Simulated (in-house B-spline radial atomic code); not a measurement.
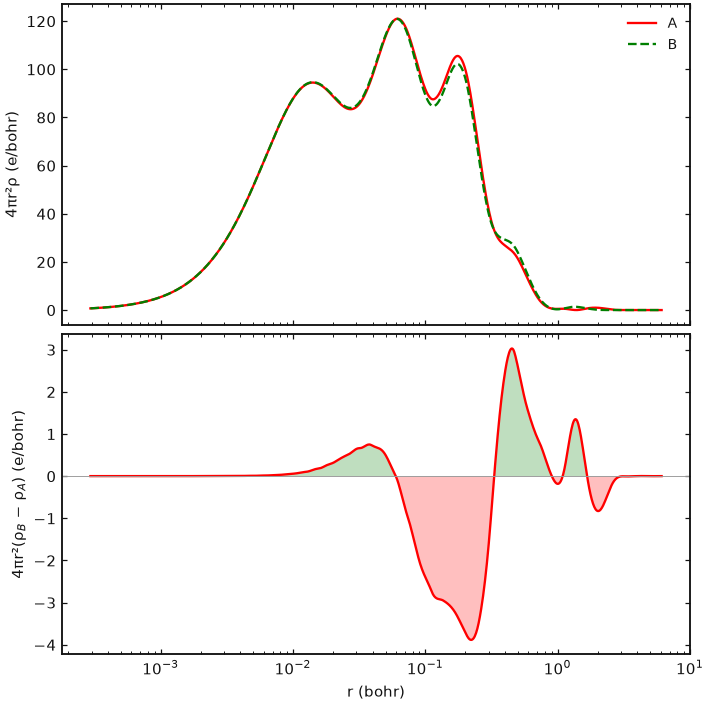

The erbium ion Er³²⁺ was computed in two configurations: [Ar] 3d10 4s2 4p5 7s1 (open shells shared over both j by 2j + 1); [Ar] 3d9 4s2 4p6 6p1 (open shells shared over both j by 2j + 1). The calculation used an in-house B-spline radial code at this level: Dirac-Hartree-Fock, average of configuration, Fermi nucleus, basis-set limit.

The plot shows both radial densities and the radial density of run B less that of run A; on the logarithmic r axis, areas aren't charges.

### Which run is A and which is B? Where does the charge move?

A is [Ar] 3d10 4s2 4p5 7s1 (open shells shared over both j by 2j + 1); B is [Ar] 3d9 4s2 4p6 6p1 (open shells shared over both j by 2j + 1). B holds 1.3 electrons more than A where the difference is positive (most at r = 0.45 bohr) and 1.3 electrons fewer where it is negative (most at r = 0.22 bohr), with no net change. The energy of B less that of A is 1136 eV.

Time and hardware: of two timed runs behind this, the shorter took 0.51 s of wall time and the longer 0.52 s, on one thread (processor not recorded).
